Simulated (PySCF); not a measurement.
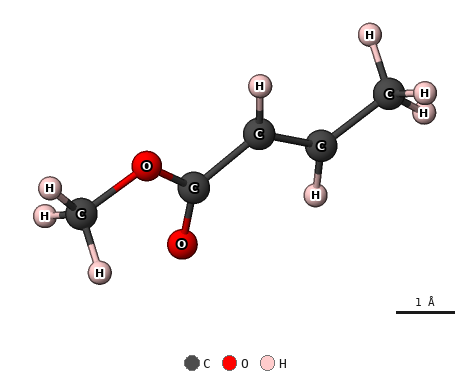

Fig. 1: The input geometry (ball-and-stick view, seen at a tilt). Bond lengths as drawn: C–C 1.47 to 1.53 Å, C–H 1.08 to 1.09 Å and C–O 1.21 to 1.42 Å.

# Run report: C$_{5}$H$_{8}$O$_{2}$, single-point calculation

C$_{5}$H$_{8}$O$_{2}$ (methyl crotonate), computed with CAM-B3LYP/6-31G*, RKS (PySCF 2.14.0).

A bond length was changed on purpose from its optimised value.

Input file (run.py):
```python
from pyscf import gto, dft

mol = gto.M(
    atom='''
C     -2.855799     0.813710     1.087267
C     -1.562109     0.934240     0.358617
C     -0.485360    -0.153250     0.322220
C      0.769420     0.040450    -0.418330
O      1.074580     1.024370    -1.047730
O      1.563480    -1.040800    -0.310020
C      2.807510    -0.968170    -0.987710
H     -2.675869     0.683130     2.153877
H     -3.474019     1.694560     0.943457
H     -3.404499    -0.061610     0.742157
H     -1.369429     1.853130    -0.179623
H     -0.591470    -1.100200     0.829590
H      3.399050    -0.132690    -0.607070
H      3.313200    -1.911850    -0.799630
H      2.648730    -0.824040    -2.058590
''',
    verbose=3,
    basis='6-31g*',
    max_memory=1860,
)

mf = dft.RKS(mol, xc='cam-b3lyp')
mf.conv_tol = 1e-10
mf.grids.level = 5
mf.kernel()
if not mf.converged:
    mf = mf.newton().run(mf.mo_coeff, mf.mo_occ)

energy = mf.e_tot
print(f'total energy: {energy:.8f} hartree')
```

Run on 1 thread of Intel Xeon @ 2.70GHz, 189 GiB of memory available, shared host.

Run as:
```bash
OMP_NUM_THREADS=1 python run.py
```

What the program printed:
```
converged SCF energy = -345.579342538232
total energy: -345.57934254 hartree
```

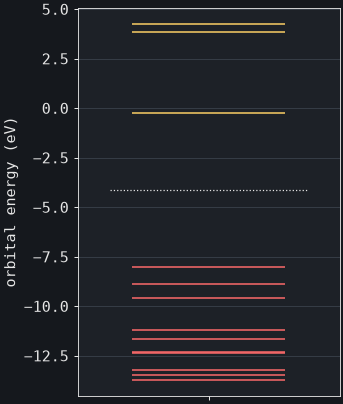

Fig. 2: Orbital energies near the frontier; the dotted line parts filled from empty levels, and levels within 0.02 eV of each other stand side by side. Highest filled −8.02 eV, lowest empty −0.26 eV, 7.76 eV apart.

Results in brief:

| quantity | value |
| --- | --- |
| outcome | converged |
| total energy | −345.579343 hartree |
| basis functions | 114 |
| HOMO | −8.02 eV |
| LUMO | −0.26 eV |
| dipole moment | 1.91 D |
| wall time | 96 s |
| peak memory | 0.64 GiB |
